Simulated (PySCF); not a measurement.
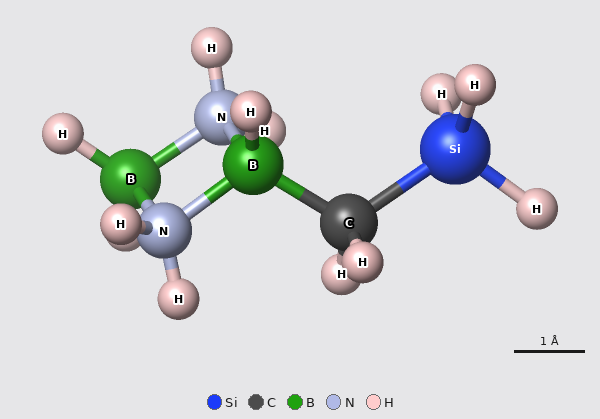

*The structure (ball-and-stick view, seen at a tilt).*

Bond lengths as drawn: B–C 1.62 Å, B–H 1.19 Å, B–N 1.59 Å, C–H 1.09 Å, C–Si 1.89 Å, H–N 1.01 Å and H–Si 1.47 Å.

# CH12B2N2Si: spin–spin coupling calculation

System: CH12B2N2Si, SMILES [SiH3]C[BH-]1[NH2+][BH2-][NH2+]1.
Method: PBE/6-311G** indirect spin-spin coupling, non-relativistic, gas phase (PySCF 2.14.0).

The geometry comes from this level: GFN2-xTB. It belongs to a series of runs on one base structure; here: PBE/6-311G**; grid level 1.

The input:
```
{"job": {"kind": "j", "xc": "PBE", "basis": "6-311G**", "grid": 1}, "charge": 0, "multiplicity": 1}
Si     2.621012    -0.008996    -0.022488
C      0.958248     0.087389    -0.920512
B     -0.271750    -0.623927    -0.149279
N     -0.639936     0.129213     1.198387
B     -2.074417     0.438476     0.590202
N     -1.681679    -0.245720    -0.790313
H      2.519017     0.591675     1.320069
H      3.066480    -1.395981     0.133047
H      3.648798     0.737672    -0.760675
H      0.728372     1.141737    -1.105126
H      1.087422    -0.363170    -1.908050
H     -0.168759    -1.797119     0.007550
H     -0.635115    -0.441755     2.032643
H     -0.073096     0.947994     1.377844
H     -2.931416    -0.161644     1.150786
H     -2.275757     1.603374     0.472912
H     -1.626194     0.395159    -1.571885
H     -2.259987    -1.028060    -1.066769
```

The first line tells a small driver script what to run in PySCF; the rest is the geometry in Å.

Run as:
```bash
OMP_NUM_THREADS=1 python <driver script> task.json out
```

The program's output:
```
final grid: 61856 points
cycle   1  E = -493.6031509390  dE =  2.692e-01  |g| = 6.936e-01  |ddm| = 3.065e+00
cycle   2  E = -493.3832377433  dE =  2.199e-01  |g| = 1.137e+00  |ddm| = 1.732e+00
cycle   3  E = -493.7305302789  dE = -3.473e-01  |g| = 1.212e-01  |ddm| = 1.268e+00
cycle   4  E = -493.7346228052  dE = -4.093e-03  |g| = 4.329e-02  |ddm| = 1.678e-01
cycle   5  E = -493.7350712542  dE = -4.484e-04  |g| = 1.249e-02  |ddm| = 3.937e-02
cycle   6  E = -493.7351034094  dE = -3.216e-05  |g| = 4.887e-03  |ddm| = 1.172e-02
cycle   7  E = -493.7351089343  dE = -5.525e-06  |g| = 5.966e-04  |ddm| = 4.049e-03
cycle   8  E = -493.7351090110  dE = -7.667e-08  |g| = 2.638e-04  |ddm| = 7.901e-04
cycle   9  E = -493.7351090287  dE = -1.774e-08  |g| = 4.734e-05  |ddm| = 2.945e-04
cycle  10  E = -493.7351090293  dE = -6.182e-10  |g| = 1.489e-05  |ddm| = 5.584e-05
converged SCF energy = -493.7351090293

Indirect spin-spin couplings (Hz)
  i      j    bonds     total        FC       PSO       DSO        SD
  0 Si   1 C    1    -30.310   -31.141     2.147    -0.077    -1.239
  0 Si   2 B    2     -0.171    -0.166    -0.029    -0.022     0.046
  0 Si   3 N    3      0.661     0.699    -0.036     0.004    -0.006
  0 Si   5 N    3      3.496     3.463     0.035    -0.012     0.010
  0 Si   6 H    1   -147.835  -147.960     0.335    -0.197    -0.013
  0 Si   7 H    1   -165.240  -165.498     0.502    -0.176    -0.068
  0 Si   8 H    1   -159.945  -160.168     0.444    -0.167    -0.054
  0 Si   9 H    2      4.882     4.637     0.299     0.094    -0.148
  0 Si  10 H    2      6.640     6.460     0.250     0.105    -0.174
  0 Si  11 H    3     -2.519    -2.562     0.012    -0.006     0.037
  0 Si  12 H    4      0.259     0.201    -0.040     0.060     0.038
  0 Si  17 H    4     -0.214    -0.200    -0.187     0.197    -0.023
  1 C    2 B    1     39.091    39.318    -0.981     0.299     0.455
  1 C    3 N    2     -0.637    -0.741     0.100    -0.018     0.021
  1 C    4 B    3      0.104     0.127     0.008    -0.031     0.000
  1 C    5 N    2      0.161     0.017     0.130    -0.016     0.030
  1 C    6 H    2      3.698     3.868     0.023    -0.192         -
  1 C    7 H    2      4.077     4.261     0.033    -0.217         -
  1 C    8 H    2      1.821     2.033     0.006    -0.217         -
  1 C    9 H    1    101.636    98.825     1.873     0.938         -
  1 C   10 H    1    105.295   102.630     1.779     0.886         -
  1 C   11 H    2      2.827     2.874    -0.094     0.047         -
  1 C   12 H    3      2.774     2.838     0.243    -0.307         -
  1 C   13 H    3      4.404     4.313    -0.180     0.271         -
  1 C   15 H    4      0.645     0.662     0.034    -0.052         -
  1 C   16 H    3      4.206     4.134    -0.165     0.237         -
  1 C   17 H    3      2.550     2.624     0.230    -0.304         -
  2 B    3 N    1     -6.072    -5.432    -0.097    -0.117    -0.425
  2 B    4 B    2     -2.568    -2.523    -0.121     0.082    -0.005
  2 B    5 N    1     -5.302    -4.658    -0.111    -0.114    -0.419
  2 B    6 H    3      0.785     0.806    -0.072     0.058    -0.006
  2 B    7 H    3      0.686     0.727    -0.101     0.072    -0.013
  2 B    8 H    3      6.818     6.999     0.197    -0.394     0.015
  2 B    9 H    2     -5.433    -5.426    -0.134     0.049     0.077
  2 B   10 H    2     -4.520    -4.558    -0.115     0.058     0.095
  2 B   11 H    1    100.308    99.819    -0.965     1.295     0.159
  2 B   12 H    2     -1.933    -1.956     0.289    -0.343     0.077
  2 B   13 H    2     -2.305    -2.421     0.307    -0.273     0.082
  2 B   14 H    3     -0.005     0.118     0.141    -0.235    -0.030
  2 B   15 H    3      0.280     0.402     0.196    -0.293    -0.026
  2 B   16 H    2     -2.266    -2.374     0.335    -0.313     0.086
  2 B   17 H    2     -1.870    -1.875     0.289    -0.356     0.072
  3 N    4 B    1     -5.424    -4.699    -0.192    -0.100    -0.433
  3 N    5 N    2      3.773     3.653     0.075     0.007     0.037
  3 N    6 H    4     -0.186    -0.174     0.061    -0.091     0.017
  3 N    9 H    3     -1.014    -0.994     0.007    -0.045     0.018
  3 N   10 H    3     -4.164    -4.202    -0.085     0.130    -0.007
  3 N   11 H    2     -1.389    -1.334    -0.024    -0.010    -0.020
  3 N   12 H    1    -64.189   -61.329    -2.319    -0.341    -0.201
  3 N   13 H    1    -62.821   -59.973    -2.290    -0.365    -0.192
  3 N   14 H    2     -0.511    -0.450    -0.053     0.010    -0.019
  3 N   15 H    2     -0.501    -0.450    -0.044     0.010    -0.017
  3 N   16 H    3     -1.240    -1.265    -0.135     0.151     0.009
  3 N   17 H    3     -2.697    -2.745    -0.140     0.177     0.010
  4 B    5 N    1     -5.353    -4.616    -0.202    -0.098    -0.437
  4 B    6 H    5      0.168     0.165     0.117    -0.127     0.013
  4 B   11 H    3     -0.116     0.009     0.176    -0.271    -0.030
  4 B   12 H    2     -2.143    -2.146     0.380    -0.459     0.082
  4 B   13 H    2     -2.417    -2.414     0.328    -0.404     0.073
  4 B   14 H    1     98.913    98.543    -0.766     0.988     0.149
  4 B   15 H    1     99.037    98.660    -0.770     0.995     0.152
  4 B   16 H    2     -2.451    -2.439     0.334    -0.421     0.075
  4 B   17 H    2     -2.132    -2.132     0.385    -0.468     0.082
  5 N    8 H    4     -0.456    -0.481    -0.054     0.081    -0.003
  5 N    9 H    3     -2.088    -2.073     0.024    -0.059     0.021
  5 N   10 H    3     -0.573    -0.589     0.028    -0.015     0.004
  5 N   11 H    2     -1.753    -1.703    -0.021    -0.008    -0.021
  5 N   12 H    3     -2.801    -2.849    -0.140     0.178     0.010
  5 N   13 H    3     -1.200    -1.226    -0.131     0.148     0.009
  5 N   14 H    2     -0.519    -0.460    -0.055     0.014    -0.019
  5 N   15 H    2     -0.465    -0.417    -0.044     0.014    -0.017
  5 N   16 H    1    -62.888   -60.023    -2.324    -0.343    -0.197
  5 N   17 H    1    -63.966   -61.110    -2.324    -0.326    -0.206
  6 H    7 H    2      0.252     1.356     0.805    -1.909         -
  6 H    8 H    2      0.099     1.171     0.808    -1.880         -
  6 H    9 H    3      0.376     0.614     0.169    -0.408         -
  6 H   10 H    3      8.768     9.749     1.344    -2.325         -
  6 H   11 H    4     -0.204    -0.048     0.208    -0.365         -
  6 H   12 H    5      0.212    -0.001    -0.289     0.502         -
  6 H   13 H    5      0.520    -0.167    -1.701     2.388         -
  6 H   16 H    5     -0.171     0.000     0.533    -0.704         -
  6 H   17 H    5     -0.254    -0.047     0.833    -1.040         -
  7 H    8 H    2      1.342     2.503     0.909    -2.071         -
  7 H    9 H    3      8.542     9.530     1.325    -2.313         -
  7 H   10 H    3      0.894     1.116     0.160    -0.382         -
  7 H   13 H    5     -0.397    -0.027     0.213    -0.583         -
  7 H   15 H    6     -0.225     0.011     0.565    -0.800         -
  7 H   16 H    5     -0.236    -0.000     0.588    -0.824         -
  8 H    9 H    3      1.334     1.490     0.013    -0.169         -
  8 H   10 H    3      0.981     1.206     0.166    -0.391         -
  8 H   11 H    4     -0.624    -0.032     0.665    -1.256         -
  8 H   12 H    5     -0.378     0.120     0.689    -1.188         -
  8 H   13 H    5     -0.403     0.013     0.072    -0.488         -
  8 H   14 H    6     -0.298    -0.037     0.595    -0.856         -
  8 H   15 H    6     -0.182     0.010     0.349    -0.542         -
  8 H   17 H    5     -0.256     0.029     0.727    -1.011         -
  9 H   10 H    2    -11.803   -12.229     2.069    -1.644         -
  9 H   11 H    3      6.774     7.111     1.549    -1.885         -
  9 H   12 H    4     -0.259    -0.045     1.482    -1.696         -
  9 H   13 H    4      0.254    -0.113    -1.245     1.612         -
  9 H   15 H    5      0.161     0.020    -0.513     0.654         -
  9 H   16 H    4      0.217    -0.182    -1.485     1.884         -
  9 H   17 H    4     -0.157     0.030     1.413    -1.600         -
 10 H   11 H    3      2.118     2.040     0.109    -0.031         -
 10 H   13 H    4     -0.353    -0.148     1.166    -1.372         -
 10 H   14 H    5     -0.221    -0.059     0.964    -1.127         -
 10 H   17 H    4     -0.284    -0.191     0.497    -0.590         -
 11 H   12 H    3      5.397     5.304    -0.251     0.344         -
 11 H   13 H    3      4.474     4.783     1.815    -2.125         -
 11 H   14 H    4      0.667     0.751     0.331    -0.416         -
 11 H   15 H    4     -0.668    -0.379     1.346    -1.636         -
 11 H   16 H    3      4.340     4.672     1.841    -2.173         -
 11 H   17 H    3      5.022     4.947    -0.249     0.324         -
 12 H   13 H    2     -9.373    -9.492     4.181    -4.062         -
 12 H   14 H    3      6.478     6.449    -0.144     0.173         -
 12 H   15 H    3      3.717     4.074     1.779    -2.136         -
 12 H   16 H    4     -0.862    -0.443     2.320    -2.740         -
 13 H   14 H    3      4.864     5.220     1.865    -2.222         -
 13 H   15 H    3      6.743     6.670    -0.256     0.330         -
 13 H   16 H    4     -0.436    -0.232     0.971    -1.175         -
 13 H   17 H    4     -0.880    -0.469     2.307    -2.718         -
 14 H   15 H    2     -5.875    -5.624     1.048    -1.300         -
 14 H   16 H    3      4.769     5.153     1.881    -2.265         -
 14 H   17 H    3      6.466     6.449    -0.133     0.150         -
 15 H   16 H    3      6.708     6.662    -0.237     0.283         -
 15 H   17 H    3      3.718     4.091     1.789    -2.162         -
 16 H   17 H    2     -9.298    -9.350     4.287    -4.235         -
```

Results in brief:

```tsv
quantity	value
outcome	converged
total energy	−493.735109 hartree
HOMO	−6.57 eV
LUMO	−0.13 eV
dipole moment	0.97 D
hardware	1 CPU thread, shared host
wall time	34 s
peak memory	0.8 GiB
```

Settings chosen away from the usual ones: PBE/6-311G**; grid level 1.

Hardware used: one thread of Arm Neoverse V1. The machine was shared with other jobs.
